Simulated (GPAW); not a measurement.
# 1T-SbSI monolayer: simulated STM images

What would a tunnelling microscope show on 1T-SbSI monolayer?

Calculated with GPAW 26.7.0; GPAW, PAW setups; layer in a repeated cell with vacuum, relaxation of atoms and in-plane cell, in the first sound run; inputs show where later runs differ.

### Step 1. The structure

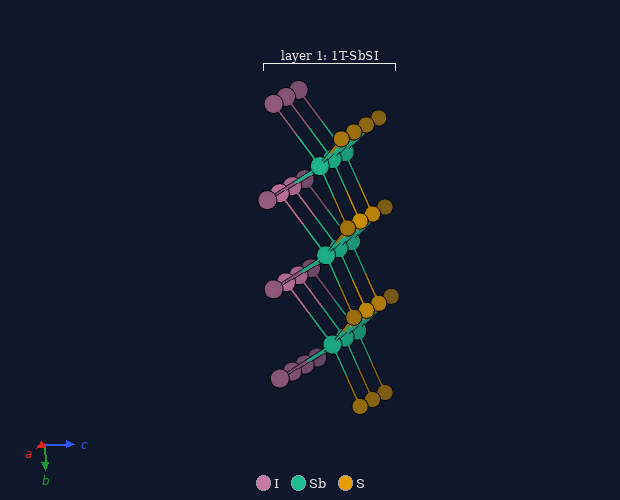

The starting structure, seen from the side, with the c axis across the page (iodine pink, antimony teal, sulfur orange). 2×2×1 cells are drawn. Some periodic images of atoms are drawn too.

The cell holds 3 atoms: 1 I, 1 Sb and 1 S. Its edges and angles: a = 4.137 Å, b = 4.137 Å, c = 16.872 Å, α = 90.0°, β = 90.0°, γ = 120.0°. Vacuum lies along c.

### Step 2. Relaxing the atoms

The atoms are relaxed first, since the surface dipole, and with it the work function, follows the positions of the outer layers.

run.py

```python
import json
import numpy as np
from ase import Atoms
from ase.filters import FrechetCellFilter
from ase.optimize import BFGS
from gpaw import GPAW, PW

slab = Atoms(
    ['I', 'Sb', 'S'],
    positions=[
        [2.06850, 1.19425, 7.00000],
        [0.00000, 0.00000, 8.79610],
        [-0.00000, 2.38850, 9.87193]],
    cell=[[4.137, 0.0, 0.0], [-2.0685, 3.58275, 0.0], [0.0, 0.0, 16.8719]],
    pbc=[True, True, True])

slab.calc = GPAW(mode=PW(600), xc='PBE', kpts={'size': (9, 9, 1), 'gamma': True},
                 occupations={'name': 'fermi-dirac', 'width': 0.05}, nbands='160%',
                 convergence={'density': 1e-05}, maxiter=200,
                 symmetry={'tolerance': 1e-3}, txt='slab.txt')
result = {}
# The in-plane cell is free; stress needs a cell that repeats along all three vectors
path = []
opt = BFGS(FrechetCellFilter(slab, mask=[1, 1, 0, 0, 0, 1]), maxstep=0.2)
opt.attach(lambda: path.append((slab.get_potential_energy(), slab.positions.tolist(), slab.get_forces().tolist())))
result['relaxed'] = bool(opt.run(fmax=0.02, steps=45))
result['path'] = path
result['cell'] = slab.cell.tolist()
print('in-plane lattice', slab.cell.cellpar().round(4)[[0, 1, 5]])
energy = slab.get_potential_energy()
fermi = slab.calc.get_fermi_level()
v = slab.calc.get_electrostatic_potential().mean((0, 1)) - fermi
n = slab.calc.get_pseudo_density().mean((0, 1))
L = slab.cell[2, 2]
z = np.arange(len(v)) * L / len(v)
low, high = slab.positions[:, 2].min(), slab.positions[:, 2].max()
below, above = np.interp([low - 4.8, high + 4.8], z, v)
slopes = [np.interp(x, z, np.gradient(v, z)) for x in (low - 4.8, high + 4.8)]
eps = np.array([[slab.calc.get_eigenvalues(k, s) for k in range(len(slab.calc.get_ibz_k_points()))]
                for s in range(slab.calc.get_number_of_spins())]) - fermi
top, bottom = eps[eps < 0].max(), eps[eps > 0].min()
dipole = slab.get_dipole_moment()[2]
print(f'energy {energy:.4f} eV, Fermi level {fermi:.4f} eV, dipole {dipole:.5f} e A')
print(f'potential 4.8 A off the faces, from the Fermi level: lower {below:.4f} eV, upper {above:.4f} eV')
print(f'slope of the potential there: lower {slopes[0]:.5f}, upper {slopes[1]:.5f} eV/A')
print(f'nearest levels on the mesh: {top:.4f} and {bottom:.4f} eV')
print('magnetic moment', round(slab.get_magnetic_moment(), 3))
result.update(energy=energy, fermi=fermi, dipole=dipole, below=below, above=above, slopes=slopes, edges=[top, bottom],
              z=z.tolist(), v=v.tolist(), n=n.tolist(), positions=slab.positions.tolist(),
              forces=slab.get_forces(apply_constraint=False).tolist(), moments=slab.get_magnetic_moments().tolist())
json.dump(result, open('result.json', 'w'))
```

On the command line:

```sh
OMP_NUM_THREADS=1 OPENBLAS_NUM_THREADS=1 python run.py
```

Output:

```text
Step          Energy          fmax
BFGS:    0      -10.391527        1.898100
BFGS:    1      -10.488135        1.575034
BFGS:    2      -10.703361        0.474457
BFGS:    3      -10.718402        0.351217
BFGS:    4      -10.729372        0.410243
BFGS:    5      -10.748232        0.467310
BFGS:    6      -10.773235        0.423261
BFGS:    7      -10.792328        0.254259
BFGS:    8      -10.800580        0.119545
BFGS:    9      -10.801567        0.084701
BFGS:   10      -10.801750        0.059712
BFGS:   11      -10.801920        0.013294
in-plane lattice [  4.0838   4.0838 120.    ]
energy -10.8019 eV, Fermi level -1.2626 eV, dipole -0.04818 e A
potential 4.8 A off the faces, from the Fermi level: lower 5.0186 eV, upper 5.1556 eV
slope of the potential there: lower -0.03593, upper -0.03575 eV/A
nearest levels on the mesh: -0.8337 and 0.7397 eV
magnetic moment 0.0
```

It took 4.5 min on 1 thread of INTEL XEON PLATINUM 8581C at 2.10GHz (Emerald Rapids), shared host; peak memory 0.39 GiB.

This step gave:

- dipole along the normal: -0.04818 e·Å
- levels nearest the Fermi level on the mesh: -0.8337, 0.7397 eV from the Fermi level

Table of electrostatic potential energy of an electron (without an applied field's), less the Fermi level, planar mean by z:

```
z (Å)  electrostatic potential energy of an electron (without an applied field's), less the Fermi level, planar mean (eV)
    0                                                                                                                5.09
    1                                                                                                                5.05
    2                                                                                                                5.01
    3                                                                                                                4.98
    4                                                                                                                4.93
    5                                                                                                                4.57
    6                                                                                                               -1.54
    7                                                                                                               -10.8
    8                                                                                                               -1.63
    9                                                                                                               -13.5
   10                                                                                                               -10.5
   11                                                                                                                2.96
   12                                                                                                                5.15
   13                                                                                                                5.22
   14                                                                                                                5.19
   15                                                                                                                5.15
   16                                                                                                                5.12
```

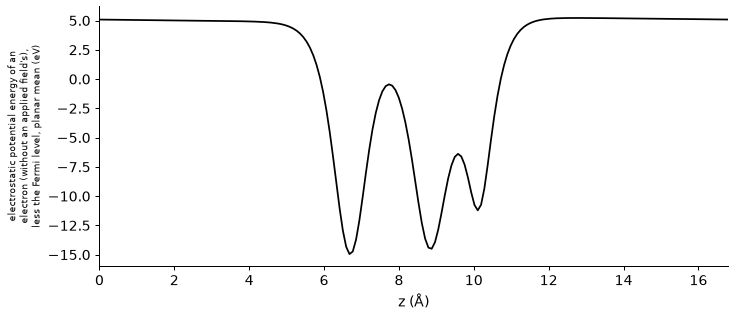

Electrostatic potential energy of an electron (without an applied field's), less the Fermi level, planar mean against z.

The pseudo valence density, planar mean oscillates, so the rows of the table below give means over windows of 1 Å about each position, cut where the curve ends. Its maxima inside the range that stand out by 2 % of the span (Å: e/Å³): 6.2: 0.263, 7.2: 0.288, 8.8: 1.10. Its minima: 6.7: 0.128, 7.9: 0.193.

The pseudo valence density, planar mean by z; means over each step:

```
z (Å)  pseudo valence density, planar mean (e/Å³)
    3                                      6.0e-5
    4                                     0.00126
    5                                      0.0250
    6                                       0.190
    7                                       0.216
    8                                       0.282
    9                                       0.775
   10                                       0.314
   11                                       0.127
   12                                     0.00864
   13                                      4.0e-4
   14                                      2.0e-5
```

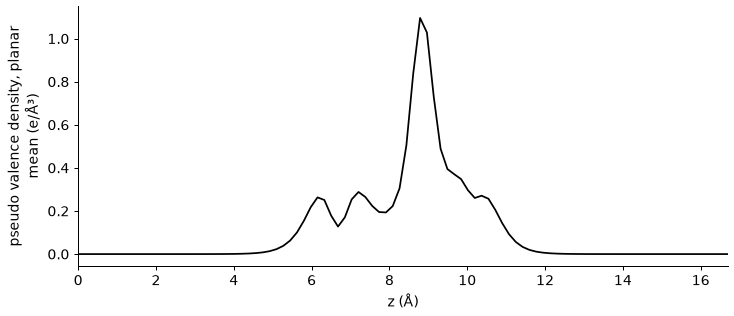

Pseudo valence density, planar mean, plotted against z.

The relaxation lowered the energy of the cell by 0.410 eV (energies extrapolated to zero smearing; the optimiser's log prints free energies). The largest force left on a free atom is 0.013 eV/Å.

### Step 3. Plane waves, PBE

With the geometry fixed, the planar mean of the potential gives the vacuum level on each side.

This step: GPAW, PAW setups; slab in vacuum (GPAW 26.7.0).

The cell differs from the one that the last finished run ended in (c 16.872 → 17.446 Å).

run.py

```python
import json
import numpy as np
from ase import Atoms
from ase.dft.stm import STM
from gpaw import GPAW, PW

slab = Atoms(
    ['I', 'Sb', 'S'],
    positions=[
        [2.04192, 1.17891, 7.00000],
        [0.00000, -0.00000, 9.13938],
        [0.00000, 2.35781, 10.44610]],
    cell=[[4.08384, 0.0, 0.0], [-2.04192, 3.53672, 0.0], [0.0, 0.0, 17.4461]],
    pbc=[True, True, False])

slab.calc = GPAW(mode=PW(400), xc='PBE', kpts={'size': (9, 9, 1), 'gamma': True},
                 occupations={'name': 'fermi-dirac', 'width': 0.05}, nbands='160%',
                 convergence={'density': 1e-05}, maxiter=200,
                 poissonsolver={'dipolelayer': 'xy'},
                 symmetry={'tolerance': 1e-3}, txt='slab.txt')
result = {}
energy = slab.get_potential_energy()
fermi = slab.calc.get_fermi_level()
v = slab.calc.get_electrostatic_potential().mean((0, 1)) - fermi
n = slab.calc.get_pseudo_density().mean((0, 1))
L = slab.cell[2, 2]
z = np.arange(len(v)) * L / len(v)
low, high = slab.positions[:, 2].min(), slab.positions[:, 2].max()
below, above = np.interp([low - 4.8, high + 4.8], z, v)
slopes = [np.interp(x, z, np.gradient(v, z)) for x in (low - 4.8, high + 4.8)]
eps = np.array([[slab.calc.get_eigenvalues(k, s) for k in range(len(slab.calc.get_ibz_k_points()))]
                for s in range(slab.calc.get_number_of_spins())]) - fermi
top, bottom = eps[eps < 0].max(), eps[eps > 0].min()
dipole = slab.get_dipole_moment()[2]
print(f'energy {energy:.4f} eV, Fermi level {fermi:.4f} eV, dipole {dipole:.5f} e A')
print(f'potential 4.8 A off the faces, from the Fermi level: lower {below:.4f} eV, upper {above:.4f} eV')
print(f'slope of the potential there: lower {slopes[0]:.5f}, upper {slopes[1]:.5f} eV/A')
print(f'nearest levels on the mesh: {top:.4f} and {bottom:.4f} eV')
print('magnetic moment', round(slab.get_magnetic_moment(), 3))
result.update(energy=energy, fermi=fermi, dipole=dipole, below=below, above=above, slopes=slopes, edges=[top, bottom],
              z=z.tolist(), v=v.tolist(), n=n.tolist(), positions=slab.positions.tolist(),
              forces=slab.get_forces(apply_constraint=False).tolist(), moments=slab.get_magnetic_moments().tolist())

# Images need the states of the whole zone, up to time reversal
slab.calc = slab.calc.fixed_density(symmetry={'point_group': False}, txt='states.txt', nbands='250%',
                                    convergence={'bands': 'CBM+1.8'})
stm = STM(slab)
result['stm'] = []
for bias in [-2.0, -1.0, 1.5]:
    height = high + 3.0
    current = stm.get_averaged_current(bias, height)
    x, y, h = stm.scan(bias, current)
    i, f = divmod(height / L * stm.ldos.shape[2], 1)
    I = abs((1 - f) * stm.ldos[:, :, int(i)] + f * stm.ldos[:, :, int(i) + 1])
    print(f'bias {bias} V: mean current at 3.0 A {current:.4e}, corrugation {np.ptp(h):.4f} A')
    result['stm'].append(dict(bias=bias, current=current, h=(h - high).tolist(), I=I.tolist()))
json.dump(result, open('result.json', 'w'))
```

Output:

```text
energy -10.6632 eV, Fermi level -1.3911 eV, dipole -0.03275 e A
potential 4.8 A off the faces, from the Fermi level: lower 4.8869 eV, upper 5.2969 eV
slope of the potential there: lower -0.00015, upper 0.00008 eV/A
nearest levels on the mesh: -0.8333 and 0.7386 eV
magnetic moment 0.0
bias -2.0 V: mean current at 3.0 A 3.5303e-05, corrugation 0.5413 A
bias -1.0 V: mean current at 3.0 A 8.6000e-06, corrugation 0.8555 A
bias 1.5 V: mean current at 3.0 A 3.4717e-05, corrugation 0.1940 A
```

Run time: 52 s. Hardware: 1 thread; peak memory 0.39 GiB.

Numbers from this step:

```
dipole along the normal                    : -0.03275 e·Å
levels nearest the Fermi level on the mesh : -0.8333, 0.7386 eV from the Fermi level
upper work function                        : 5.297 eV
lower work function                        : 4.887 eV
corrugation -2                             : 0.5413 Å
corrugation -1                             : 0.8555 Å
corrugation 1.5                            : 0.1940 Å
upper ionisation energy                    : 6.130 eV
```

Table of electrostatic potential energy of an electron (without an applied field's), less the Fermi level, planar mean by z:

```
z (Å)  electrostatic potential energy of an electron (without an applied field's), less the Fermi level, planar mean (eV)
    0                                                                                                                5.09
    1                                                                                                                4.89
    2                                                                                                                4.89
    3                                                                                                                4.89
    4                                                                                                                4.88
    5                                                                                                                4.75
    6                                                                                                                2.14
    7                                                                                                               -15.0
    8                                                                                                              -0.526
    9                                                                                                               -13.5
   10                                                                                                               -6.83
   11                                                                                                              -0.403
   12                                                                                                                5.02
   13                                                                                                                5.28
   14                                                                                                                5.30
   15                                                                                                                5.30
   16                                                                                                                5.30
   17                                                                                                                5.30
```

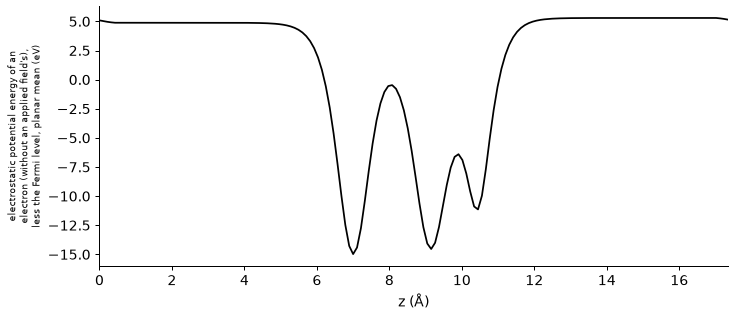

Electrostatic potential energy of an electron (without an applied field's), less the Fermi level, planar mean, plotted against z.

The pseudo valence density, planar mean oscillates, so the rows of the table below give means over windows of 1 Å about each position, cut where the curve ends. Its maxima inside the range that stand out by 2 % of the span (Å: e/Å³): 6.5: 0.264, 7.5: 0.288, 9.0: 1.05. Its minima: 6.9: 0.145, 8.2: 0.192.

The pseudo valence density, planar mean by z; means over each step:

```
z (Å)  pseudo valence density, planar mean (e/Å³)
    3                                      2.6e-5
    4                                      5.1e-4
    5                                      0.0106
    6                                       0.134
    7                                       0.207
    8                                       0.233
    9                                       0.749
   10                                       0.387
   11                                       0.194
   12                                      0.0224
   13                                      9.9e-4
   14                                      5.1e-5
```

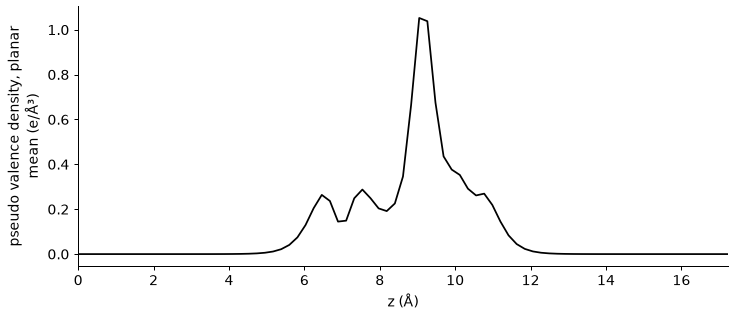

Pseudo valence density, planar mean, plotted against z.

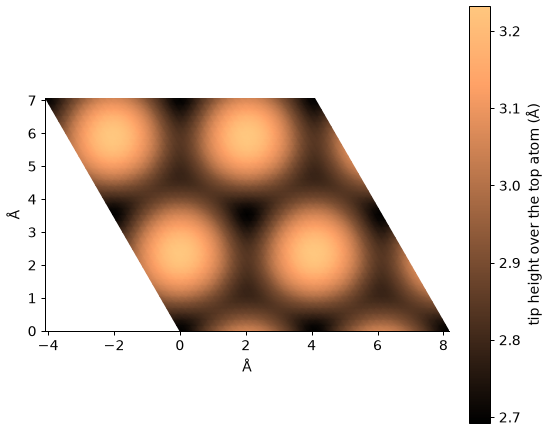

Tip height over the top atom over a1 and a2. Sample bias -2 V, constant current at the mean current 3.0 Å over the top atom. The cell is repeated, with its origin at the lower left corner.

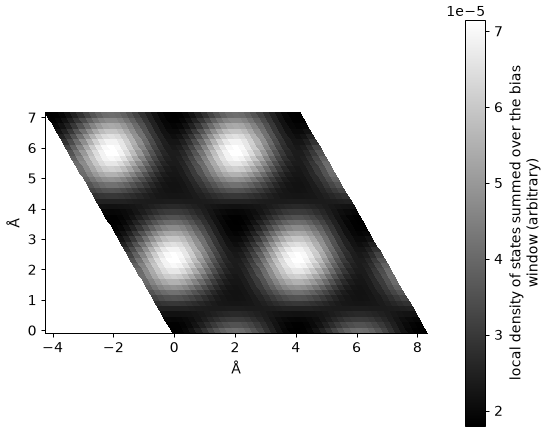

Local density of states summed over the bias window over a1 and a2. Sample bias -2 V, constant height 3.0 Å over the top atom. The cell is repeated, with its origin at the lower left corner.

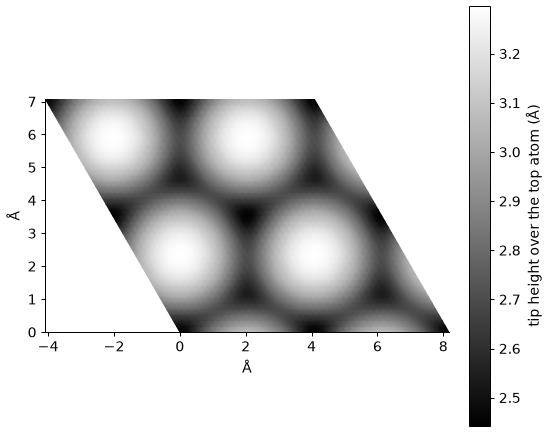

Tip height over the top atom over a1 and a2. Sample bias -1 V, constant current at the mean current 3.0 Å over the top atom. The cell is repeated, with its origin at the lower left corner.

[end of part 1 of 2]

[Logs are printed without paths, hosts, clocks, repeated set-up lines and the standing remarks that a program may print on its own settings, such as how far it seeks lower states.]

[Hosts, paths, dates, database ids (printed as entryN), source tags and the programs' standing remarks are cut or masked in the printed files.]
